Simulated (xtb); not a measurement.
Geometry relaxation, with input and output: GaPH2O (part 1 of 2)

GaPH2O, computed with GFN2-xTB (xtb 6.7.1).

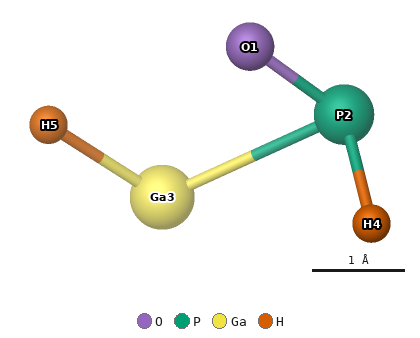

The input geometry (ball-and-stick view, seen at a tilt; atoms are numbered from 1 in the order of the input). Sticks mark near contacts.

### Input file (start.xyz)
```
5
start
O      0.19408000    -0.01446000     1.08764000
P     -0.19673000    -1.10289000     0.38792000
Ga     0.68444000     0.45458000    -1.12283000
H     -1.58412000    -0.99284000    -0.15677000
H      0.98459000     1.83494000    -0.29289000
```

Machine: 1 thread of Intel Xeon @ 2.50GHz (Skylake/Cascade Lake), 189 GiB of memory available, shared host.

Launched with:
```bash
xtb -u 0 -o crude --gfn 2 -- start.xyz | tee start.out
```

### What the program printed
```
* xtb version 6.7.1
   ID    Z sym.   atoms
    1    8 O      1
    2   15 P      2
    3   31 Ga     3
    4    1 H      4, 5

           -------------------------------------------------
          |                Calculation Setup                |
           -------------------------------------------------

          program call               : xtb -u 0 -o crude --gfn 2 -- start.xyz
          coordinate file            : start.xyz
          omp threads                :                     1

molecular fragmentation (1/2 indicates fragments):
11112
# atoms in fragment 1/2:     4     1
 fragment masses (1/2) :      117.70        1.01
CMA distance (Bohr)    :   3.723
constraining FC (au)   :  0.0500

           -------------------------------------------------
          |                 G F N 2 - x T B                 |
           -------------------------------------------------

      * Hamiltonian:
        H0-scaling (s, p, d)           1.850000    2.230000    2.230000
        zeta-weighting                 0.500000
      * Dispersion:
        s8                             2.700000
        a1                             0.520000
        a2                             5.000000
        s9                             5.000000
      * Repulsion:
        kExp                           1.500000    1.000000
        rExp                           1.000000
      * Coulomb:
        alpha                          2.000000
        third order                    shell-resolved
        anisotropic                    true
        a3                             3.000000
        a5                             4.000000
        cn-shift                       1.200000
        cn-exp                         4.000000
        max-rad                        5.000000

          ...................................................
          :                      SETUP                      :
          :.................................................:
          :  # basis functions                  26          :
          :  # atomic orbitals                  24          :
          :  # shells                           10          :
          :  # electrons                        16          :
          :  max. iterations                   250          :
          :  Hamiltonian                  GFN2-xTB          :
          :  restarted?                      false          :
          :  GBSA solvation                  false          :
          :  PC potential                    false          :
          :  electronic temp.          300.0000000     K    :
          :  accuracy                    1.0000000          :
          :  -> integral cutoff          0.2500000E+02      :
          :  -> integral neglect         0.1000000E-07      :
          :  -> SCF convergence          0.1000000E-05 Eh   :
          :  -> wf. convergence          0.1000000E-03 e    :
          :  Broyden damping             0.4000000          :
          :  net charge                          0          :
          :  unpaired electrons                  0          :
          ...................................................

 iter      E             dE          RMSdq      gap      omega  full diag
   1     -8.8236177 -0.882362E+01  0.142E+01    2.83       0.0  T
   2     -8.8534037 -0.297860E-01  0.942E+00    2.32       1.0  T
   3     -8.8574964 -0.409268E-02  0.400E+00    2.14       1.0  T
   4     -8.8578684 -0.371944E-03  0.126E+00    2.27       1.0  T
   5     -8.8581285 -0.260125E-03  0.542E-01    2.19       1.0  T
   6     -8.8581994 -0.708974E-04  0.368E-01    2.24       1.0  T
   7     -8.8582279 -0.285058E-04  0.117E-01    2.20       1.0  T
   8     -8.8582447 -0.167832E-04  0.146E-02    2.22       3.1  T
   9     -8.8582447 -0.332733E-07  0.520E-03    2.22       8.6  T
  10     -8.8582447 -0.134478E-08  0.187E-03    2.22      23.9  T
  11     -8.8582447 -0.536771E-09  0.420E-04    2.22     106.4  T
  12     -8.8582447 -0.330349E-10  0.971E-05    2.22     460.7  T

   *** convergence criteria satisfied after 12 iterations ***

         #    Occupation            Energy/Eh            Energy/eV
      -------------------------------------------------------------
         1        2.0000           -0.7383619             -20.0919
         2        2.0000           -0.6233291             -16.9616
         3        2.0000           -0.5645509             -15.3622
         4        2.0000           -0.5436077             -14.7923
         5        2.0000           -0.5075113             -13.8101
         6        2.0000           -0.4873879             -13.2625
         7        2.0000           -0.3990616             -10.8590
         8        2.0000           -0.3794262             -10.3247 (HOMO)
         9                         -0.2979340              -8.1072 (LUMO)
        10                         -0.2094184              -5.6986
        11                         -0.1567499              -4.2654
        12                         -0.1392721              -3.7898
        13                         -0.1022422              -2.7822
       ...                                ...                  ...
        24                          1.4630757              39.8123
      -------------------------------------------------------------
                  HL-Gap            0.0814922 Eh            2.2175 eV
             Fermi-level           -0.3386801 Eh           -9.2160 eV

 SCC (total)                   0 d,  0 h,  0 min,  0.008 sec
 SCC setup                      ...        0 min,  0.000 sec (  2.212%)
 Dispersion                     ...        0 min,  0.000 sec (  0.645%)
 classical contributions        ...        0 min,  0.000 sec (  0.301%)
 integral evaluation            ...        0 min,  0.001 sec ( 13.694%)
 iterations                     ...        0 min,  0.004 sec ( 55.722%)
 molecular gradient             ...        0 min,  0.002 sec ( 24.744%)
 printout                       ...        0 min,  0.000 sec (  2.301%)

         :::::::::::::::::::::::::::::::::::::::::::::::::::::
         ::                     SUMMARY                     ::
         :::::::::::::::::::::::::::::::::::::::::::::::::::::
         :: total energy              -8.776148455327 Eh    ::
         :: gradient norm              0.339358482841 Eh/a0 ::
         :: HOMO-LUMO gap              2.217514284761 eV    ::
         ::.................................................::
         :: SCC energy                -8.858244624707 Eh    ::
         :: -> isotropic ES            0.025092679250 Eh    ::
         :: -> anisotropic ES          0.005624301998 Eh    ::
         :: -> anisotropic XC          0.001271638373 Eh    ::
         :: -> dispersion             -0.002981394186 Eh    ::
         :: repulsion energy           0.082096169380 Eh    ::
         :: add. restraining           0.000000000000 Eh    ::
         :: total charge               0.000000000000 e     ::
         :::::::::::::::::::::::::::::::::::::::::::::::::::::

      -----------------------------------------------------------
     |                   =====================                   |
     |                        A N C O P T                        |
     |                   =====================                   |
     |               Approximate Normal Coordinate               |
     |                Rational Function Optimizer                |
      -----------------------------------------------------------
      -----------------------------------------------------------
     |                   =====================                   |
     |                        A N C O P T                        |
     |                   =====================                   |
     |               Approximate Normal Coordinate               |
     |                Rational Function Optimizer                |
      -----------------------------------------------------------

          ...................................................
          :                      SETUP                      :
          :.................................................:
          :   optimization level             crude          :
          :   max. optcycles                   200          :
          :   ANC micro-cycles                  20          :
          :   degrees of freedom                 9          :
          :.................................................:
          :   RF solver                   davidson          :
          :   write xtbopt.log                true          :
          :   linear?                        false          :
          :   energy convergence         0.5000000E-03 Eh   :
          :   grad. convergence          0.1000000E-01 Eh/α :
          :   maxmium RF displ.          1.0000000          :
          :   Hlow (freq-cutoff)         0.1000000E-01      :
          :   Hmax (freq-cutoff)         5.0000000          :
          :   S6 in model hess.         20.0000000          :
          ...................................................

generating ANC from exact Hessian ...
Using Lindh-Hessian (1995)
 Shifting diagonal of input Hessian by    9.5672039547838195E-003
 Lowest  eigenvalues of input Hessian
    0.000000    0.000000    0.000000    0.000000    0.000000    0.000000
    0.010000    0.012485    0.013341    0.089458    0.141052    0.151100
    0.249198    0.461953    3.328058
 Highest eigenvalues
    0.089458    0.141052    0.151100    0.249198    0.461953    3.328058

........................................................................
.............................. CYCLE    1 ..............................
........................................................................

 iter      E             dE          RMSdq      gap      omega  full diag
   1     -8.8582447 -0.885824E+01  0.371E-05    2.22       0.0  T
   2     -8.8582447 -0.728306E-12  0.305E-05    2.22    1468.4  T
   3     -8.8582447 -0.586198E-13  0.212E-05    2.22    2107.3  T
     SCC iter.                  ...        0 min,  0.002 sec
     gradient                   ...        0 min,  0.002 sec
 * total energy  :    -8.7761485 Eh     change       -0.9745094E-11 Eh
   gradient norm :     0.3393575 Eh/α   predicted     0.0000000E+00 (-100.00%)
   displ. norm   :     0.1909273 α      lambda       -0.3936213E-01
   maximum displ.:     0.1241273 α      in ANC's #5, #9, #8, ...

........................................................................
.............................. CYCLE    2 ..............................
........................................................................

 iter      E             dE          RMSdq      gap      omega  full diag
   1     -8.8474896 -0.884749E+01  0.173E+00    1.99       0.0  T
   2     -8.8487182 -0.122855E-02  0.162E+00    2.06       1.0  T
   3     -8.8488526 -0.134403E-03  0.114E+00    2.03       1.0  T
   4     -8.8488727 -0.201051E-04  0.259E-01    2.04       1.0  T
   5     -8.8488892 -0.164726E-04  0.878E-02    2.02       1.0  T
   6     -8.8488893 -0.168618E-06  0.589E-02    2.02       1.0  T
   7     -8.8488897 -0.333261E-06  0.761E-03    2.02       5.9  T
   8     -8.8488897 -0.494679E-08  0.118E-03    2.02      37.8  T
   9     -8.8488897 -0.105075E-09  0.514E-04    2.02      87.1  T
  10     -8.8488897 -0.211671E-10  0.142E-04    2.02     314.9  T
     SCC iter.                  ...        0 min,  0.003 sec
     gradient                   ...        0 min,  0.002 sec
 * total energy  :    -8.8019611 Eh     change       -0.2581269E-01 Eh
   gradient norm :     0.1194869 Eh/α   predicted    -0.2039850E-01 ( -20.97%)
   displ. norm   :     0.1553539 α      lambda       -0.8350006E-02
   maximum displ.:     0.0695103 α      in ANC's #1, #6, #4, ...

........................................................................
.............................. CYCLE    3 ..............................
........................................................................

 iter      E             dE          RMSdq      gap      omega  full diag
   1     -8.8407654 -0.884077E+01  0.113E+00    1.94       0.0  T
   2     -8.8414131 -0.647652E-03  0.110E+00    2.01       1.0  T
   3     -8.8415089 -0.958552E-04  0.787E-01    1.99       1.0  T
   4     -8.8415203 -0.113482E-04  0.124E-01    1.98       1.0  T
   5     -8.8415254 -0.505660E-05  0.496E-02    1.98       1.0  T
   6     -8.8415254 -0.722242E-07  0.290E-02    1.98       1.5  T
   7     -8.8415255 -0.801827E-07  0.587E-03    1.98       7.6  T
   8     -8.8415255 -0.725355E-08  0.163E-03    1.98      27.4  T
   9     -8.8415255 -0.564746E-09  0.478E-04    1.98      93.5  T
  10     -8.8415255 -0.433893E-10  0.146E-04    1.98     307.2  T
     SCC iter.                  ...        0 min,  0.004 sec
     gradient                   ...        0 min,  0.003 sec
 * total energy  :    -8.8070047 Eh     change       -0.5043540E-02 Eh
   gradient norm :     0.0351566 Eh/α   predicted    -0.4275768E-02 ( -15.22%)
   displ. norm   :     0.0728961 α      lambda       -0.8865381E-03
   maximum displ.:     0.0559047 α      in ANC's #3, #2, #9, ...

........................................................................
.............................. CYCLE    4 ..............................
........................................................................

 iter      E             dE          RMSdq      gap      omega  full diag
   1     -8.8389400 -0.883894E+01  0.447E-01    1.93       0.0  T
   2     -8.8390111 -0.711069E-04  0.301E-01    1.95       1.0  T
   3     -8.8390204 -0.928234E-05  0.178E-01    1.94       1.0  T
   4     -8.8390209 -0.524499E-06  0.436E-02    1.94       1.0  T
   5     -8.8390219 -0.952069E-06  0.172E-02    1.94       2.6  T
   6     -8.8390219 -0.227719E-07  0.821E-03    1.94       5.4  T
   7     -8.8390219 -0.285495E-08  0.223E-03    1.94      20.1  T
   8     -8.8390219 -0.726297E-09  0.354E-04    1.94     126.4  T
   9     -8.8390219 -0.841638E-11  0.143E-04    1.94     311.9  T
     SCC iter.                  ...        0 min,  0.003 sec
     gradient                   ...        0 min,  0.002 sec
 * total energy  :    -8.8075869 Eh     change       -0.5822519E-03 Eh
   gradient norm :     0.0129561 Eh/α   predicted    -0.4456243E-03 ( -23.47%)
   displ. norm   :     0.0469897 α      lambda       -0.2979404E-03
   maximum displ.:     0.0327928 α      in ANC's #2, #8, #3, ...
```

The xtb run behind this (5 atoms in its input) took 0.14 s on one thread of Intel Xeon at 2.5 GHz (Skylake/Cascade Lake). The machine was shared, so the time is rough.
